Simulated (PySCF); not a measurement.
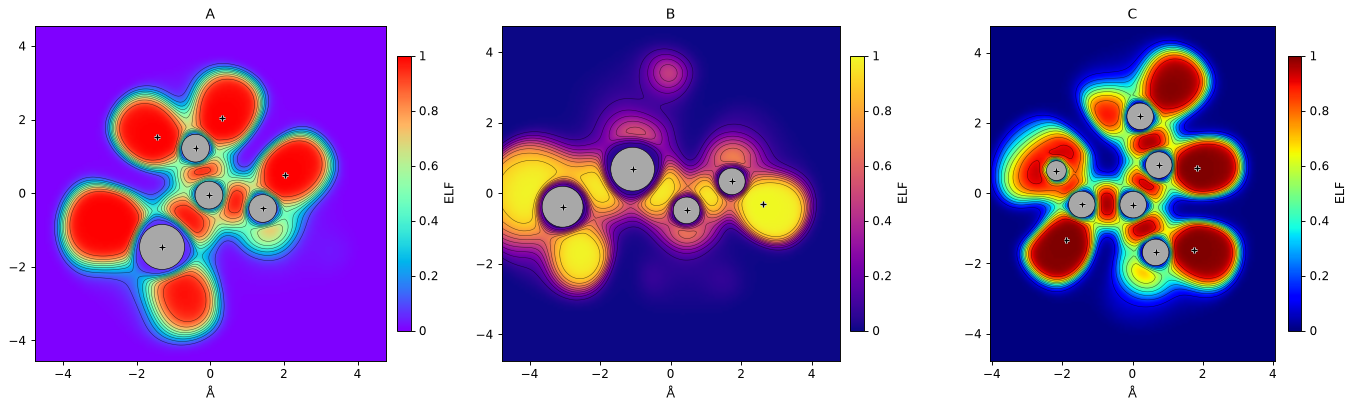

The ELF of 3 systems, each on a plane through atoms (crosses mark nuclei in the plane; grey discs cover the cores).

All numbers below come from PBE0/def2-SVPD, SCF density, gas phase in PySCF 2.14.0.

System 1: C3H12P2Si, the plane of atoms C1, C2 and Si4. Geometry: GFN2-xTB.

```yaml
atoms:
  - { symbol: C, position_ang: [-1.2139, -1.3103, 0.9322] }
  - { symbol: C, position_ang: [-0.6954, 0.1029, 0.6926] }
  - { symbol: C, position_ang: [-1.4902, 0.7717, -0.4244] }
  - { symbol: Si, position_ang: [1.1792, 0.0516, 0.2560] }
  - { symbol: P, position_ang: [1.3291, -1.2947, -1.5474] }
  - { symbol: P, position_ang: [2.0747, 2.0625, -0.2383] }
  - { symbol: H, position_ang: [-2.2781, -1.2966, 1.1624] }
  - { symbol: H, position_ang: [-0.6894, -1.7834, 1.7593] }
  - { symbol: H, position_ang: [-1.0676, -1.9174, 0.0385] }
  - { symbol: H, position_ang: [-0.8305, 0.6832, 1.6107] }
  - { symbol: H, position_ang: [-1.3545, 0.2287, -1.3599] }
  - { symbol: H, position_ang: [-2.5535, 0.7811, -0.1884] }
  - { symbol: H, position_ang: [-1.1666, 1.8011, -0.5728] }
  - { symbol: H, position_ang: [1.9306, -0.4252, 1.4344] }
  - { symbol: H, position_ang: [2.6628, -1.0169, -1.7874] }
  - { symbol: H, position_ang: [1.6328, -2.4299, -0.8192] }
  - { symbol: H, position_ang: [1.3853, 2.2094, -1.4282] }
  - { symbol: H, position_ang: [1.1362, 2.7885, 0.4683] }
```

System 2: C5H11FOSi (SMILES C=C(CCF)[SiH2]OC), the plane of atoms C2, C1 and H9. Geometry: GFN2-xTB.

| atom | x (Å) | y (Å) | z (Å) |
| --- | --- | --- | --- |
| C | -0.3356 | -1.2957 | -1.6462 |
| C | -0.4371 | -0.9877 | -0.3601 |
| C | -1.7546 | -0.5166 | 0.1978 |
| C | -1.6791 | 0.9281 | 0.6791 |
| F | -1.3818 | 1.7693 | -0.3703 |
| Si | 1.0604 | -1.0500 | 0.8083 |
| O | 1.6862 | 0.4223 | 1.0895 |
| C | 2.1094 | 1.3872 | 0.1692 |
| H | -1.1722 | -1.2300 | -2.3269 |
| H | 0.5934 | -1.6299 | -2.0779 |
| H | -2.5361 | -0.5949 | -0.5625 |
| H | -2.0350 | -1.1334 | 1.0543 |
| H | -0.8885 | 1.0646 | 1.4218 |
| H | -2.6397 | 1.2668 | 1.0817 |
| H | 2.0424 | -1.9512 | 0.1980 |
| H | 0.6848 | -1.3866 | 2.1759 |
| H | 2.9797 | 1.0341 | -0.3883 |
| H | 1.3129 | 1.6284 | -0.5379 |
| H | 2.3807 | 2.2842 | 0.7270 |

System 3: C5H8O, the plane of atoms C1, C2 and C3. Geometry: GFN2-xTB.

```xyz
14

C     2.0232   -0.1616    0.1814
C     0.6344   -0.6863    0.1852
C    -0.4822    0.0256   -0.0365
C    -1.8433   -0.6081   -0.0230
C    -0.4579    1.4584   -0.3325
O     0.5021    2.1908   -0.3014
H     2.7401   -0.9651    0.0297
H     2.2381    0.3176    1.1377
H     2.1500    0.6026   -0.5827
H     0.5294   -1.7452    0.3929
H    -2.3297   -0.4766   -0.9888
H    -2.4726   -0.1405    0.7332
H    -1.7770   -1.6716    0.1900
H    -1.4552    1.8595   -0.6074
```

**Match each panel to its system.**

Panel A is system 2, C5H11FOSi: the plane holds C, Si and H. C–C (1.33 Å): the ELF peaks at about 0.95 between the atoms; a short, multiple covalent bond. Panel B is system 1, C3H12P2Si: the plane holds C, Si, P and H. C–C (1.52 Å): the ELF peaks at about 0.95 between the atoms: a covalent bond. Panel C is system 3, C5H8O: the plane holds C, O and H. C–O (1.21 Å): the ELF peaks at about 0.85 between the atoms (a short, multiple covalent bond).

Run times: 3 timed runs behind this (TDDFT PBE0/def2-SVPD; inputs of 14 to 19 atoms) took 23 to 59 s of wall time each, on one thread of Arm Neoverse V1 or Arm Neoverse V2. The hosts were shared with other jobs.
